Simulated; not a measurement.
**Single-point calculation of C8Cl**

The run: single-point calculation of C8Cl (slab, 9 atoms in the cell). Method and program: DFT, PBE, dispersion d3bj, plane waves, PAW, PAW set soft_1, spin-polarised.

Figures and captions count atoms from 1; the log counts them from 0 in places.

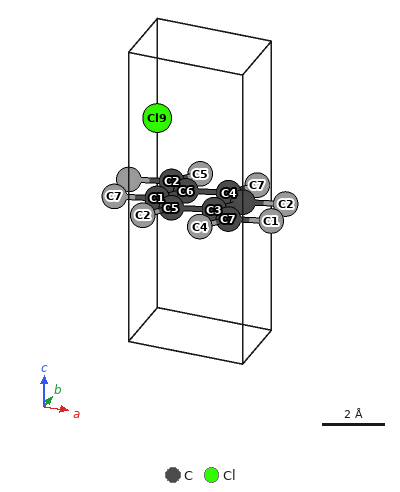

The structure (ball-and-stick view of the cell of the calculation, with the vacuum cut short, seen slightly off an axis; neighbours outside the cell are drawn fainter; atoms are numbered from 1 in the order of the input).

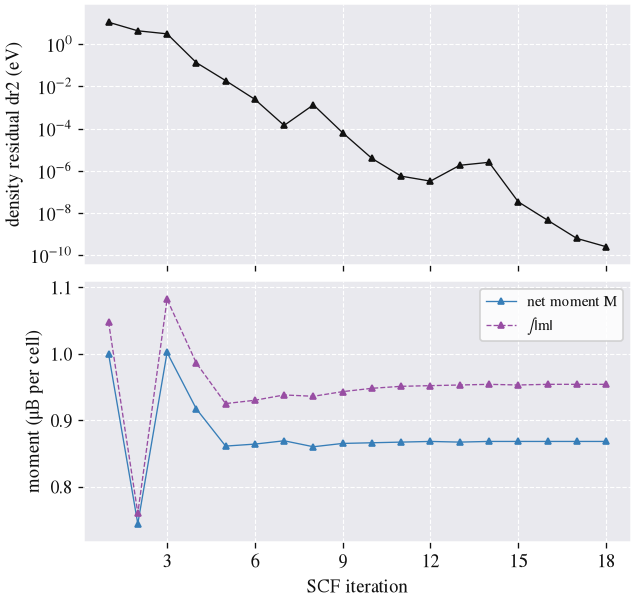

Convergence of the self-consistent field: density residual dr2 and magnetic moment against the SCF iteration. The residual falls unevenly and jumps up by a factor of two or more 2 times on the way down. The net moment goes from 1.0 to 0.9 μB per cell.

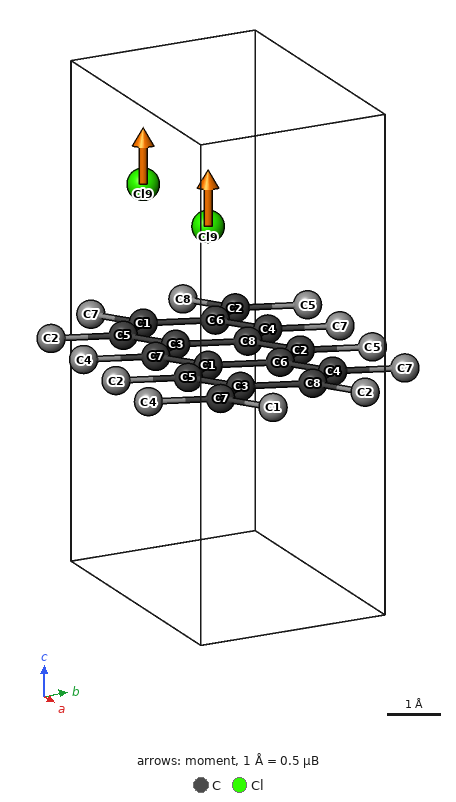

Magnetic moments of the sites as orange arrows (ball-and-stick view of the 2 × 1 repeat of the cell, with the vacuum cut short, seen slightly off an axis; neighbours outside the cell are drawn fainter; atoms are numbered from 1 in the order of the input); small moments hardly show. The run is collinear, so the axis drawn is arbitrary. Site moments: Cl9 (0.56 μB). They are counted near the atoms and needn't add up to the moment of the cell.

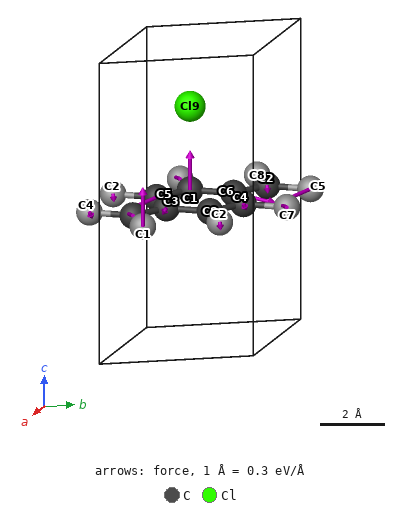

Forces on the atoms as pink arrows (ball-and-stick view of the cell of the calculation, with the vacuum cut short, seen slightly off an axis; neighbours outside the cell are drawn fainter; atoms are numbered from 1 in the order of the input); the smallest are left out. The largest act on C5, C6, C7 (0.43 eV/Å); C1 (0.38 eV/Å). The geometry is not a stationary point of this energy.

The input and output of the run follow.

## Input
```yaml
crystal:
  lattice:
    - [4.9314011751, 0.0, 0.0]
    - [-2.4657005876, 4.2707186939, 0.0]
    - [0.0, 0.0, 15.5]
  atoms:
    - { symbol: C, position: [0.1666666667, 0.3333333333, 0.2580645161] }
    - { symbol: C, position: [0.1666666667, 0.8333333333, 0.2580645161] }
    - { symbol: C, position: [0.6666666667, 0.3333333333, 0.2580645161] }
    - { symbol: C, position: [0.6666666667, 0.8333333333, 0.2580645161] }
    - { symbol: C, position: [0.3333333333, 0.1666666667, 0.2580645161] }
    - { symbol: C, position: [0.3333333333, 0.6666666667, 0.2580645161] }
    - { symbol: C, position: [0.8333333333, 0.1666666667, 0.2580645161] }
    - { symbol: C, position: [0.8333333333, 0.6666666667, 0.2580645161] }
    - { symbol: Cl, position: [0.1666666667, 0.3333333333, 0.4316294731], spin: 1.0 }
kpoints:
  mp_grid: { grid: [6, 6, 1] }
hamiltonian:
  xc: pbe
  pseudopotentials: { kind: paw, paw: { folder: soft_1 } }
  dispersion: d3bj
scf:
  occupations: { method: tetrahedron }
output:
  forces: true
  eigenvalues: true
magnetization:
  spin_polarized: true
efield:
  axis: 3
  dipole_correction: true
  ramp_width: 0.04
```

Run as:
```bash
dft run input.yaml --threads 1 --pin off --max-ram 3072MiB --backend cpu --events-out ev --progress --plain --runs-dir out
```

## Log
```
Warning: output.forces, output.stress, relax.cell or npt_langevin: where a Kohn–Sham band that disperses or a degenerate level is filled in part under the method tetrahedron, the forces or the stress that this run publishes need not agree with its energy (scf.occupations.method in the input reference, under Limitations); prefer a smearing scheme for the forces or the stress
Engine: dft, aarch64-unknown-linux-gnu
Pseudopotentials: kind: paw
Pseudopotential: C, paw, valence charge 4, recommended cutoff 420 eV (normal), [file]
Pseudopotential: Cl, paw, valence charge 7, recommended cutoff 420 eV (normal), [file]
Functional definition: PBE
  parameter kappa = 0.804
  parameter beta = 0.06672455060314922
  exchange = pbe_x(kappa = kappa, mu = beta*pi^2/3)
  correlation = pbe_c(beta = beta)
Crystal: 9 atoms, lattice volume = 326.440 Å³
Basis set: ecut = 420 eV, 6429 PW (Γ), exchange–correlation on 72×72×216 points (8 copies of the dense FFT grid, shifted against one another)
Bands: 29, of which v1, the nominal top of the filled ones, is band 20 counted from 1 (19 counted from 0)
Symmetry: 6 space group operations
k-points: 7 of 36 (time reversal used)
Non-local potential: C, projectors of the file, l = 0: 2, l = 1: 2, l = 2: 1
Non-local potential: Cl, projectors of the file, l = 0: 2, l = 1: 2, l = 2: 1
PAW form: soft (Blöchl's): semilocal exchange-correlation on the pseudo side does not see the compensation charge
PAW one-centre angular grid: C, 110 points (default); XC on 64 Gauss nodes
PAW one-centre angular grid: Cl, 110 points (default); XC on 64 Gauss nodes
Starting moments: Σ|m| = 1 μB on 1 of 9 sites
Initial wavefunctions: pseudopotential atomic-orbital guess
Functional: x = pbe(κ = 0.804, μ = 0.2195149727645171), c = pbe(β = 0.06672455060314922)
SCF iter   1: F=—  HF=-3090.939307 eV  |F-HF|=—  |Δ(HF+E_count)|=         —  Δρ=3.18e-2 (↑2.99e-2 ↓3.18e-2)  dr2=1.09e1  dr2_m=9.84e-2  M=1.000 μB ∫|m|=1.048 μB  β_m=0.30  ethr=3.10e-3  p=0.000 e·Å  D=2.02e-7 V/Å  ΔV_dip=-0.00 eV  dr2_dipole=3.11e-3  V_vac-E_F(+/−)=8.16/8.16 eV  ⟨swp⟩=9.5  Hψ=2404  notcnv=0
efield: sawtooth ramp at fractional position 0.8248 (placed from the atoms, in the widest stretch of the axis that holds none; the zero of the levels goes with the place), width 0.0400; the density the first Hamiltonian is built on has a dipole p = 0.000 e·Å; the dipole correction subtracts the counter field D = 2.02e-7 V/Å, which shifts the + side's vacuum level by -0.00 eV against the − side's; the planar-averaged density in the ramp window peaks in size at 4.0e-7 e/Å³
preconditioner: auto → Resta (q_TF=auto, 1.915 Å⁻¹)  ε∞=1.7  [insulator: Δε(μ)=0.008 eV  Ē_g=14.970 eV  n_scr=50 (ndim 8)  ℏωp=12.8 eV  f_vac=0.631  ε∞_Penn≈1.7  vacuum switching on, ρ_ref=1.6e-2 e/Å³]
spin=Collinear: Resta preconditioning applied to the charge; magnetization (m = ρ↑ − ρ↓) channel mixes plain (no charge-response kernel on spin).
SCF iter   2: F=—  HF=-3088.409044 eV  |F-HF|=—  |Δ(HF+E_count)|=    2.53e0  Δρ=2.12e-2 (↑1.94e-2 ↓2.12e-2)  dr2=4.27e0  dr2_m=6.79e-2  M=0.744 μB ∫|m|=0.760 μB  β_m=0.30  ethr=3.10e-3  p=0.015 e·Å  D=8.23e-3 V/Å  ΔV_dip=-0.13 eV  dr2_dipole=3.11e-1  V_vac-E_F(+/−)=7.73/7.86 eV  ⟨swp⟩=2.4  Hψ=861  notcnv=0  defer=59  κ⁻¹=1.0e0(r=1)
preconditioner: auto → none  [metal: no gap  n_scr=50 (ndim 8)  ℏωp=12.8 eV  f_vac=0.640]
SCF iter   3: F=—  HF=-3087.444867 eV  |F-HF|=—  |Δ(HF+E_count)|=   9.64e-1  Δρ=1.30e-2 (↑1.15e-2 ↓1.30e-2)  dr2=3.07e0  dr2_m=2.75e-2  M=1.002 μB ∫|m|=1.082 μB  β_m=1.00  ethr=3.10e-3  p=-0.386 e·Å  D=-2.14e-1 V/Å  ΔV_dip=3.32 eV  dr2_dipole=3.91e-1  V_vac-E_F(+/−)=7.94/4.63 eV  ⟨swp⟩=3.6  Hψ=950  notcnv=0  defer=64  κ⁻¹=3.0e-1(r=2)
SCF iter   4: F=—  HF=-3086.822473 eV  |F-HF|=—  |Δ(HF+E_count)|=   6.22e-1  Δρ=4.35e-3 (↑3.96e-3 ↓4.35e-3)  dr2=1.33e-1  dr2_m=1.50e-2  M=0.917 μB ∫|m|=0.986 μB  β_m=0.30  ethr=3.10e-3  p=-0.327 e·Å  D=-1.81e-1 V/Å  ΔV_dip=2.81 eV  dr2_dipole=1.67e-2  V_vac-E_F(+/−)=7.48/4.68 eV  ⟨swp⟩=2.4  Hψ=817  notcnv=0  defer=62  κ⁻¹=7.5e-3(r=3)
SCF iter   5: F=—  HF=-3086.821594 eV  |F-HF|=—  |Δ(HF+E_count)|=   8.79e-4  Δρ=2.94e-3 (↑2.50e-3 ↓2.94e-3)  dr2=1.87e-2  dr2_m=1.21e-2  M=0.861 μB ∫|m|=0.925 μB  β_m=0.30  ethr=3.41e-4  p=-0.298 e·Å  D=-1.65e-1 V/Å  ΔV_dip=2.56 eV  dr2_dipole=6.42e-4  V_vac-E_F(+/−)=7.46/4.89 eV  ⟨swp⟩=2.2  Hψ=661  notcnv=0  defer=62  κ⁻¹=1.5e-3(r=4)
SCF iter   6: F=—  HF=-3086.828301 eV  |F-HF|=—  |Δ(HF+E_count)|=   6.71e-3  Δρ=1.63e-3 (↑1.46e-3 ↓1.63e-3)  dr2=2.42e-3  dr2_m=6.00e-3  M=0.864 μB ∫|m|=0.930 μB  β_m=0.30  ethr=4.80e-5  p=-0.308 e·Å  D=-1.71e-1 V/Å  ΔV_dip=2.64 eV  dr2_dipole=1.98e-4  V_vac-E_F(+/−)=7.52/4.88 eV  ⟨swp⟩=2.4  Hψ=624  notcnv=0  defer=62  κ⁻¹=1.0e-4(r=5)
SCF iter   7: F=—  HF=-3086.831566 eV  |F-HF|=—  |Δ(HF+E_count)|=   3.27e-3  Δρ=1.03e-3 (↑1.03e-3 ↓9.63e-4)  dr2=1.41e-4  dr2_m=2.93e-3  M=0.869 μB ∫|m|=0.938 μB  β_m=1.00  ethr=6.20e-6  p=-0.315 e·Å  D=-1.75e-1 V/Å  ΔV_dip=2.71 eV  dr2_dipole=1.75e-5  V_vac-E_F(+/−)=7.55/4.84 eV  ⟨swp⟩=2.6  Hψ=637  notcnv=0  defer=62  κ⁻¹=4.1e-6(r=6)
SCF iter   8: F=—  HF=-3086.835522 eV  |F-HF|=—  |Δ(HF+E_count)|=   3.96e-3  Δρ=3.63e-4 (↑1.49e-4 ↓3.63e-4)  dr2=1.33e-3  dr2_m=1.44e-4  M=0.860 μB ∫|m|=0.936 μB  β_m=0.30  ethr=3.61e-7  p=-0.313 e·Å  D=-1.74e-1 V/Å  ΔV_dip=2.69 eV  dr2_dipole=3.07e-4  V_vac-E_F(+/−)=7.56/4.87 eV  ⟨swp⟩=3.4  Hψ=1001  notcnv=0  defer=62  κ⁻¹=9.0e-7(r=7)
SCF iter   9: F=—  HF=-3086.835081 eV  |F-HF|=—  |Δ(HF+E_count)|=   4.41e-4  Δρ=1.33e-4 (↑1.23e-4 ↓1.33e-4)  dr2=6.33e-5  dr2_m=4.17e-5  M=0.865 μB ∫|m|=0.943 μB  β_m=1.00  ethr=3.61e-7  p=-0.317 e·Å  D=-1.76e-1 V/Å  ΔV_dip=2.72 eV  dr2_dipole=1.12e-5  V_vac-E_F(+/−)=7.57/4.85 eV  ⟨swp⟩=3.0  Hψ=676  notcnv=0  defer=62  κ⁻¹=4.2e-7(r=8)
SCF iter  10: F=—  HF=-3086.835023 eV  |F-HF|=—  |Δ(HF+E_count)|=   5.79e-5  Δρ=4.47e-5 (↑4.47e-5 ↓3.70e-5)  dr2=3.85e-6  dr2_m=4.11e-6  M=0.866 μB ∫|m|=0.948 μB  β_m=1.00  ethr=1.62e-7  p=-0.317 e·Å  D=-1.76e-1 V/Å  ΔV_dip=2.73 eV  dr2_dipole=4.09e-7  V_vac-E_F(+/−)=7.57/4.85 eV  ⟨swp⟩=2.3  Hψ=672  notcnv=0  defer=62  κ⁻¹=1.0e-7(r=8)
SCF iter  11: F=—  HF=-3086.834973 eV  |F-HF|=—  |Δ(HF+E_count)|=   5.07e-5  Δρ=2.57e-5 (↑1.67e-5 ↓2.57e-5)  dr2=5.56e-7  dr2_m=1.20e-6  M=0.867 μB ∫|m|=0.951 μB  β_m=1.00  ethr=9.87e-9  p=-0.317 e·Å  D=-1.76e-1 V/Å  ΔV_dip=2.73 eV  dr2_dipole=9.97e-9  V_vac-E_F(+/−)=7.57/4.84 eV  ⟨swp⟩=3.1  Hψ=739  notcnv=0  defer=62  κ⁻¹=3.5e-8(r=8)
SCF iter  12: F=—  HF=-3086.834956 eV  |F-HF|=—  |Δ(HF+E_count)|=   1.66e-5  Δρ=1.33e-5 (↑8.42e-6 ↓1.33e-5)  dr2=3.24e-7  dr2_m=2.50e-7  M=0.868 μB ∫|m|=0.952 μB  β_m=1.00  ethr=1.43e-9  p=-0.317 e·Å  D=-1.76e-1 V/Å  ΔV_dip=2.73 eV  dr2_dipole=3.38e-9  V_vac-E_F(+/−)=7.57/4.84 eV  ⟨swp⟩=3.7  Hψ=847  notcnv=0  defer=62  κ⁻¹=1.4e-7(r=8)
SCF iter  13: F=—  HF=-3086.834967 eV  |F-HF|=—  |Δ(HF+E_count)|=   1.11e-5  Δρ=1.02e-5 (↑4.61e-6 ↓1.02e-5)  dr2=1.82e-6  dr2_m=7.92e-8  M=0.867 μB ∫|m|=0.953 μB  β_m=1.20  ethr=8.30e-10  p=-0.317 e·Å  D=-1.76e-1 V/Å  ΔV_dip=2.72 eV  dr2_dipole=4.17e-7  V_vac-E_F(+/−)=7.57/4.84 eV  ⟨swp⟩=3.8  Hψ=864  notcnv=0  defer=62
Mixer restart at iter 13: flushing history
spin-set hold released at iteration 13 (site moments contracting): the magnetisation degrees of freedom join the quasi-Newton model from the next iteration; the mixer history was flushed
SCF iter  14: F=—  HF=-3086.834938 eV  |F-HF|=—  |Δ(HF+E_count)|=   2.96e-5  Δρ=1.39e-5 (↑5.00e-6 ↓1.39e-5)  dr2=2.52e-6  dr2_m=1.98e-7  M=0.868 μB ∫|m|=0.954 μB  β_m=1.20  ethr=8.30e-10  p=-0.317 e·Å  D=-1.76e-1 V/Å  ΔV_dip=2.73 eV  dr2_dipole=6.79e-7  V_vac-E_F(+/−)=7.57/4.84 eV  ⟨swp⟩=3.6  Hψ=793  notcnv=0  defer=62  κ⁻¹=1.0e0(r=1)
SCF iter  15: F=—  HF=-3086.834948 eV  |F-HF|=—  |Δ(HF+E_count)|=   1.03e-5  Δρ=2.48e-6 (↑2.23e-6 ↓2.48e-6)  dr2=3.39e-8  dr2_m=1.15e-8  M=0.868 μB ∫|m|=0.953 μB  β_m=1.20  ethr=2.56e-10  p=-0.317 e·Å  D=-1.76e-1 V/Å  ΔV_dip=2.73 eV  dr2_dipole=6.14e-9  V_vac-E_F(+/−)=7.57/4.84 eV  ⟨swp⟩=11.7  Hψ=2544  notcnv=0  κ⁻¹=2.1e-3(r=2)
SCF iter  16: F=—  HF=-3086.834948 eV  |F-HF|=—  |Δ(HF+E_count)|=   1.70e-7  Δρ=9.23e-7 (↑9.23e-7 ↓8.82e-7)  dr2=4.57e-9  dr2_m=1.23e-9  M=0.868 μB ∫|m|=0.954 μB  β_m=1.20  ethr=8.69e-11  p=-0.317 e·Å  D=-1.76e-1 V/Å  ΔV_dip=2.73 eV  dr2_dipole=6.69e-10  V_vac-E_F(+/−)=7.57/4.84 eV  ⟨swp⟩=4.0  Hψ=1227  notcnv=0  κ⁻¹=2.4e-4(r=3)
SCF iter  17: F=—  HF=-3086.834947 eV  |F-HF|=—  |Δ(HF+E_count)|=   1.02e-6  Δρ=3.31e-7 (↑3.21e-7 ↓3.31e-7)  dr2=6.27e-10  dr2_m=5.81e-11  M=0.868 μB ∫|m|=0.954 μB  β_m=1.20  ethr=1.17e-11  p=-0.317 e·Å  D=-1.76e-1 V/Å  ΔV_dip=2.73 eV  dr2_dipole=2.71e-11  V_vac-E_F(+/−)=7.57/4.84 eV  ⟨swp⟩=4.0  Hψ=1107  notcnv=0  κ⁻¹=3.2e-5(r=4)
SCF iter  18: F=-3086.834947 eV  HF=-3086.834947 eV  |F-HF|=6.28e-9  |Δ(HF+E_count)|=   6.66e-8  Δρ=1.75e-7 (↑1.18e-7 ↓1.75e-7)  dr2=2.54e-10  dr2_m=1.34e-11  M=0.868 μB ∫|m|=0.954 μB  ethr=1.61e-12  p=-0.317 e·Å  D=-1.76e-1 V/Å  ΔV_dip=2.73 eV  dr2_dipole=3.30e-11  V_vac-E_F(+/−)=7.57/4.84 eV  ⟨swp⟩=3.7  Hψ=1020  notcnv=0
SCF 1 converged in 18 iterations: F = -3086.834947 eV  dr2 = 2.54e-10
  greatest PAW one-centre occupation: 0.917 electrons in one spin orbital (limit 2), on the Cl atom at site 8 (counted from 0), in its partial waves of l = 0
this state was not tested for a lower state beside it, because cold or Methfessel-Paxton smearing, or corrected tetrahedra, fill the levels in a way that the test cannot read (fill_not_monotonic; see scf.lower_state_search)
SCF converged after 18 iterations
Magnetization: 0.8678 μB (19.9339 up, 19.0661 down)
Absolute magnetization: 0.9542 μB (∫|ρ↑−ρ↓|, with the PAW one-centre terms)
Spin contamination: 0.0104 ħ² per cell (⟨S²⟩ above its minimum at these occupations)
Per-site moments (μB) at R_I (Å): [(0.021989727307180393, 0.5872238204104957), (-0.00577181827017411, 0.5872238204104956), (-0.005771818270174144, 0.5872238204104961), (-0.005771818270174123, 0.5872238204104959), (0.018120802333687538, 0.5872238204104959), (0.01812080233368752, 0.587223820410496), (0.018120802333687524, 0.5872238204104957), (0.016802430993066986, 0.5872238204104956), (0.5577292061755397, 1.1097309438187504)]
Free energy (F): -3086.834947 eV
Harris-Foulkes:  -3086.834947 eV  (|F-HF|=6.28e-9)
Internal energy: -3086.834947 eV  (E = F + TS)
E sigma→0 (E₀):  -3086.834947 eV
Fermi energy:    -3.077707 eV
Dipole field:    D = -0.175838 V/Å  (p = -0.317215 e·Å, saw-weighted, corrected)
Work function:   Φ+ = 7.5686 eV   Φ− = 4.8431 eV
Levels:          The Fermi level and band energies are counted from a zero that moves with the ramp; work functions are not
--- Per-component energies (eV) ---
  E_band       = -422.962483
  E_kinetic    = 856.694573
  E_local      = -11286.925944  (includes V_loc(G=0)·N_el)
  E_nonlocal   = 219.051866
  E_hartree    = 5217.634242
  E_xc         = -480.869443
  E_vxc        = -575.965060  (∫ρ·V_xc dr)
  E_paw        = -1459.536767  (= ΣΔE_a)
  E_vpaw       = -65.230004  (= ΣTr[D̂ρ^β])
  E_aug_tail   = 0.000238  (compensation charges beyond the density's cutoff)
  E_efield     = 0.027889  (sawtooth field / dipole correction)
  E_vefield    = -5.857331  (∫n·V_field dr)
  E_ewald      = 3847.991165
  E_disp       = -0.902766  (pairwise vdW)
  E_smearing   = 0.000000  (= −TS)
  E_closure    = 0.000000  (closes the sum)
  Σ components = -3086.834947   (vs F -3086.834947, Δ=0.00e0)
--- Forces (eV/Å), atoms counted from 1 ---
  atom   1  C      0.00000000     0.00000000     0.38308092
  atom   2  C      0.03521059     0.02032884    -0.06996911
  atom   3  C      0.00000000    -0.04065768    -0.06996911
  atom   4  C     -0.03521059     0.02032884    -0.06996911
  atom   5  C      0.36478629    -0.21060946    -0.06760550
  atom   6  C     -0.00000000     0.42121893    -0.06760550
  atom   7  C     -0.36478629    -0.21060946    -0.06760550
  atom   8  C     -0.00000000    -0.00000000     0.00726375
  atom   9  Cl    -0.00000000     0.00000000     0.02237759
  max |Σ_I F_I| component: 1.55e-6 eV/Å
--- Band table (eV; the first three rows and the last of 14) ---
  k-point 0 ↑: bands = ["-22.0052", "-16.9076", "-16.7361", "-16.7361", "-16.2197", "-15.7240", "-15.7240", "-15.6932", "-10.0508", "-8.9351", "-8.9351", "-8.8891", "-5.5496", "-5.5341", "-5.5341", "-4.8339", "-4.8339", "-4.0385", "-3.7470", "-3.7470", "-0.7081", "-0.6359", "-0.6359", "1.1838", "3.2045", "3.5607", "4.8523", "4.9227", "4.9227"]
  k-point 1 ↑: bands = ["-21.8417", "-18.0390", "-17.2072", "-17.1378", "-16.2428", "-15.0595", "-15.0548", "-14.2166", "-9.8627", "-9.4171", "-9.3869", "-8.7561", "-6.1859", "-5.9506", "-5.8721", "-5.2431", "-4.9575", "-4.1416", "-3.7654", "-3.7210", "-0.4380", "-0.3895", "0.3808", "1.4090", "3.4732", "3.8131", "4.9805", "5.4041", "5.6575"]
  k-point 2 ↑: bands = ["-21.3532", "-19.4265", "-17.6136", "-17.5560", "-16.2375", "-13.9011", "-13.8869", "-12.1212", "-10.5574", "-10.5256", "-9.3039", "-8.2826", "-7.8220", "-7.1773", "-6.6643", "-5.4885", "-5.1642", "-4.1746", "-3.8915", "-3.6963", "0.0780", "0.1265", "2.0744", "2.4591", "4.1879", "4.5278", "4.7116", "5.2413", "5.8531"]
  k-point 6 ↓: bands = ["-20.0918", "-19.9972", "-19.9937", "-15.5505", "-15.0465", "-15.0293", "-13.0267", "-10.2618", "-10.2259", "-10.2163", "-8.9312", "-8.8764", "-8.8554", "-7.8550", "-7.6875", "-7.6666", "-3.6915", "-3.6197", "-3.3859", "-2.2653", "-2.1398", "3.8302", "3.8315", "3.9181", "3.9505", "3.9786", "4.0155", "5.8364", "5.8534"]
```

## Key numbers

| quantity | value |
| --- | --- |
| outcome | converged |
| electrons treated | 39 |
| free energy | −3086.8349 eV |
| Fermi energy | −3.078 eV |
| gap on the k-point mesh | none (metallic) |
| net moment of the cell | 0.87 μB |
| integrated absolute moment | 0.95 μB |
| largest force (length of the vector) | 0.427 eV/Å |
| hardware | 1 thread of Arm Neoverse V1, 24 GiB of memory available, shared host |
| wall time | 18 s |
| peak memory | 0.49 GiB |

## Remarks

Settings chosen away from the usual ones: scf.occupations.width removed; scf.occupations.method set to tetrahedron (from gaussian); basis.ecutwfc removed. Warnings of the run: the state was not tested for a lower one; forces and stress from tetrahedron occupations may miss the slope of the energy.
